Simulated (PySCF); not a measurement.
# CCSDT(Q)/STO-6G run of BH4O− (SMILES [BH3-]O)

What is the energy change on altering one bond length of BH4O− at CCSDT(Q)/STO-6G? The job is set up through a Python script.

Program for the calculation: PySCF 2.14.0.

7 further runs of the same task are left out: 7 set aside as unsound or not needed.

## 1. The structure to begin with

BH4O− has 6 atoms, charge -1, and is taken as a singlet. SMILES: `[BH3-]O`. The coordinates come from a GFN2-xTB relaxation.

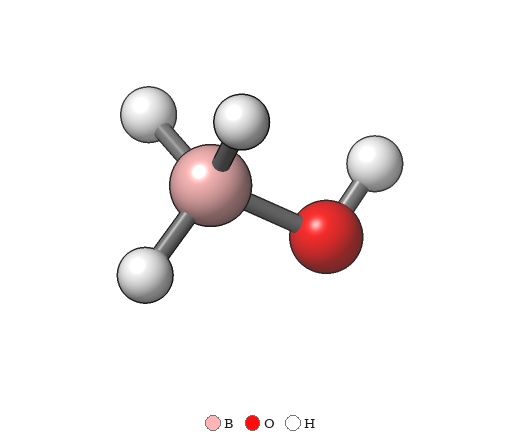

Viewed from a chosen angle; boron pink, oxygen red, hydrogen white.

## 2. A single-point energy at CCSDT(Q)/STO-6G

input.py reads:

```python
from pyscf import gto, scf, cc

mol = gto.M(
    atom='''
B     -0.141106    -0.328208    -0.597947
O     -0.025606     1.920321     1.141357
H      2.008288    -1.229286    -0.944372
H     -1.024798     0.368818    -2.606443
H     -1.490994    -2.026750     0.319420
H      0.674198     1.295086     2.688003
''',
    charge=-1,
    basis='sto-6g',
    max_memory=1860,
    unit='bohr',
    verbose=3,
)

calc0 = scf.RHF(mol)
calc0.conv_tol = 1e-10
calc0.kernel()
if not calc0.converged:
    calc0 = calc0.newton().run(calc0.mo_coeff, calc0.mo_occ)

mycc = cc.CCSDT(calc0, frozen=2)
mycc.kernel()
e_bracket, e_q = mycc.ccsdt_q()
energy = mycc.e_tot + e_q
print(f'total energy: {energy:.8f} hartree')
```

The run is started by

```
$ OMP_NUM_THREADS=1 python input.py
```

Log:

```text
converged SCF energy = -101.390066196836
_make_eris_incore_RCCSDT

WARN: A large `blksize` is being used, which may cause large memory consumption
      for storing contraction intermediates. If memory is sufficient, consider using
      `pyscf.cc.rccsdt_highm.RCCSDT` instead.

RCCSDT converged
E(RCCSDT) = -101.4946756550984   E_corr = -0.1046094582624081
E_corr(same-spin) = -0.00578146810724863
E_corr(oppo-spin) = -0.0988279901551595
_make_eris_incore_RCCSDT
total energy: -101.49464996 hartree
```

Wall time 1.6 s (1 thread of Arm Neoverse V1, shared host); peak memory 0.1 GiB.

## 3. The distorted shape

run.py reads:

```python
from pyscf import gto, scf, cc

mol = gto.M(
    atom='''
B     -0.643376     0.064735    -0.224760
O     -0.582256     1.254605     0.695640
H      1.062740    -0.650510    -0.499740
H     -1.111006     0.433585    -1.287610
H     -1.357706    -0.834095     0.260690
H     -0.211936     0.923745     1.514090
''',
    spin=0,
    charge=-1,
    max_memory=1860,
    basis='sto-6g',
    verbose=4,
)

mf = scf.RHF(mol)
mf.conv_tol = 1e-10
mf.kernel()
if not mf.converged:
    mf = mf.newton().run(mf.mo_coeff, mf.mo_occ)

mycc = cc.CCSDT(mf, frozen=2)
mycc.kernel()
e_bracket, e_q = mycc.ccsdt_q()
e_tot = mycc.e_tot + e_q
print('E = %.10f Eh' % e_tot)
```

The run is started by

```
$ OMP_NUM_THREADS=1 python run.py
```

Log:

```text
PySCF version 2.14.0

[... 58 lines left out ...]
converged SCF energy = -101.281956702759
[... 16 lines left out ...]
WARN: A large `blksize` is being used, which may cause large memory consumption
[... 12 lines left out ...]
Init t2, MP2 energy = -101.373508925808  E_corr(MP2) -0.091552223049
[... 14 lines left out ...]
RCCSDT converged
[... 5 lines left out ...]
E = -101.4104624502 Eh
```

Run time: 1.7 s. Hardware: 1 thread of Arm Neoverse V1, shared host; peak memory 0.1 GiB.

## 4. Summary of results

At CCSDT(Q)/STO-6G, 2 core orbitals frozen:

| quantity | value |
| --- | --- |
| first shape: total energy | -101.49465 Eh |
| first shape: HOMO energy (Hartree–Fock orbitals) | -0.55 eV |
| first shape: LUMO energy (Hartree–Fock orbitals) | 24.64 eV |
| first shape: HOMO–LUMO gap (to an unbound level, set by the basis) | 25.19 eV |
| first shape: correlation energy (2 core orbitals frozen) | -104.6 mEh |
| first shape: T1 diagnostic | 0.006 |
| distorted shape: total energy | -101.41046 Eh |
| distorted shape: HOMO energy (Hartree–Fock orbitals) | 0.66 eV |
| distorted shape: LUMO energy (Hartree–Fock orbitals) | 18.17 eV |
| distorted shape: HOMO–LUMO gap (to an unbound level, set by the basis) | 17.50 eV |
| distorted shape: correlation energy (2 core orbitals frozen) | -128.5 mEh |
| distorted shape: T1 diagnostic | 0.014 |
| energy change with the B1–H3 bond stretched from 1.247 to 1.870 Å | 2.291 eV |

In words: With the B1–H3 bond stretched from 1.247 to 1.870 Å the energy rises by 2.29 eV (53 kcal/mol). The first shape isn't relaxed at this level, so the change isn't measured from a minimum. The minimal basis adds a large error of its own. Mulliken charges (first shape) of the mean-field density run from -0.46 on O2 to +0.08 on H6. The HOMO (distorted shape) lies at positive energy, 0.66 eV: the electron is unbound at this level or held by a compact basis; values depend on the basis.
